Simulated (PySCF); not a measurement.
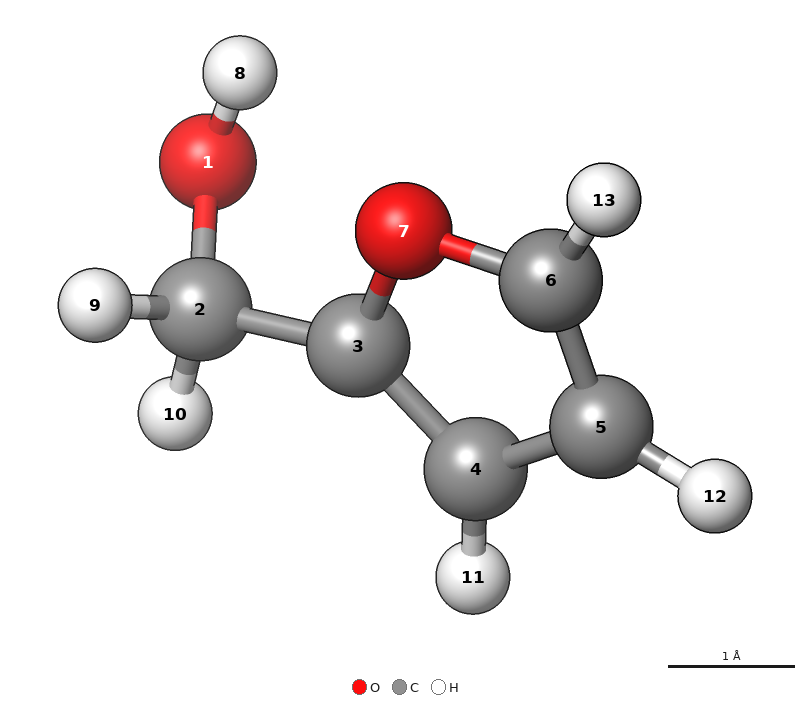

Numbered structure. The geometry was computed by an optimisation with PBE0-D3(BJ)/def2-SVP. No frequency run is at hand to confirm it as a minimum.

Describe the coordination of atom 6.

C6 has 3 neighbours (C5 at 1.36, O7 at 1.35, H13 at 1.09 Å); the arrangement is trigonal planar.

What is the geometry at C5?

C5 has 3 neighbours (C4 at 1.43, C6 at 1.36, H12 at 1.09 Å); the arrangement is trigonal planar.

Describe the coordination of atom 7.

O7 has 2 neighbours (C3 at 1.36, C6 at 1.35 Å); the arrangement is bent.

How are the neighbours of atom 2 arranged?

C2 has 4 neighbours (O1 at 1.40, C3 at 1.49, H9 at 1.11, H10 at 1.10 Å); the arrangement is tetrahedral.

What is the dihedral angle C3–C4–C5–C6?

0° in size, that is syn (eclipsed).

The PBE0-D3(BJ)/def2-SVP geometry optimisation behind this (13 atoms in its input) took 36 s of wall time on one thread (processor not recorded).
